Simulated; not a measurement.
# Single-point calculation, with input and output: AlNH$_{2}$OF

System: AlNH$_{2}$OF, multiplicity 2.
Method: HF/def2-TZVP, UHF.

The geometry was optimised with PBE0/def2-SVP.

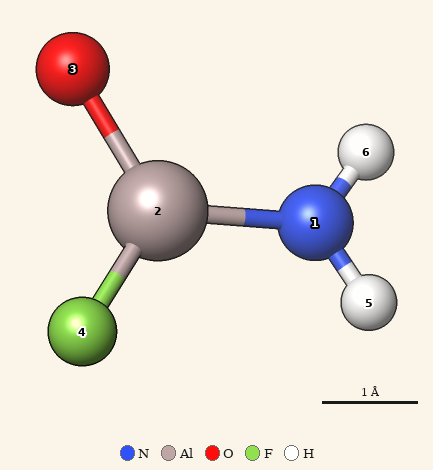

The structure (ball-and-stick view, seen at a tilt; atoms are numbered from 1 in the order of the input). Sticks mark near contacts. Bond lengths as drawn: Al–F 1.66 Å, Al–N 1.75 Å, Al–O 1.75 Å and H–N 1.01 Å.

The input:
```yaml
crystal:
  periodic: [false, false, false]
  atoms:
    - {symbol: N, position_ang: [-0.571430, 0.930448, -0.532623]}
    - {symbol: Al, position_ang: [-0.181221, -0.640567, 0.138253]}
    - {symbol: O, position_ang: [1.396184, -0.966112, 0.815807]}
    - {symbol: F, position_ang: [-1.275685, -1.884792, 0.164321]}
    - {symbol: H, position_ang: [-1.468836, 1.170250, -0.937567]}
    - {symbol: H, position_ang: [0.057088, 1.723773, -0.573492]}
basis:
  gaussian:
    orbitals: def2-TZVP
magnetization:
  spin_polarized: true
  initial_magnetization: 1
hamiltonian:
  xc: hf
```

Launch command:
```bash
dft run job.yaml --threads 1 --pin off --max-ram 3480MiB --events-out events.jsonl --progress --plain --runs-dir runs
```

Log:
```
Functional definition: HF
  name "HF"
  exchange = exact_x
  correlation = 0
966 factors; their error is unknown
mean field evaluation 1: about -12833.9352 eV, gradient 4.3e1 eV
mean field evaluation 2: about -12827.8453 eV, gradient 6.1e1 eV
mean field evaluation 4: about -12843.1775 eV, gradient 8.9e0 eV
mean field evaluation 8: about -12845.2224 eV, gradient 2.7e0 eV
mean field evaluation 16: about -12845.4602 eV, gradient 2.0e-2 eV
mean field evaluation 32: about -12845.6069 eV, gradient 1.7e-1 eV
mean field evaluation 64: about -12845.5479 eV, gradient 2.1e-1 eV
mean field evaluation 96: about -12845.0508 eV, gradient 1.6e0 eV
mean field evaluation 128: about -12845.4599 eV, gradient 1.5e-1 eV
mean field evaluation 160: about -12838.6101 eV, gradient 9.3e0 eV
mean field evaluation 192: about -12840.3551 eV, gradient 4.6e0 eV
mean field evaluation 224: about -12845.3044 eV, gradient 5.6e-1 eV
mean field -12845.62512418 eV, -472.0680162361 hartree, gradient 8.3e-6 eV, S^2 0.757114; 4 other end points of the search recorded, 0 dependent functions left out
reference -12845.62512418 eV, -472.0680162361 hartree; 20, 19 occupied and 122, 123 virtual orbitals, 966 factors
Total energy: -12845.62512418 eV, -472.0680162361 hartree
```

Key numbers:

- outcome: converged
- total energy: −472.068016 hartree
- basis functions: 142
- ⟨S²⟩: 0.757
- SCF solution under orbital rotations: stable
- hardware: 1 thread of Arm Neoverse V2, 24 GiB of memory available, shared host
- wall time: 22 s
- peak memory: 0.36 GiB
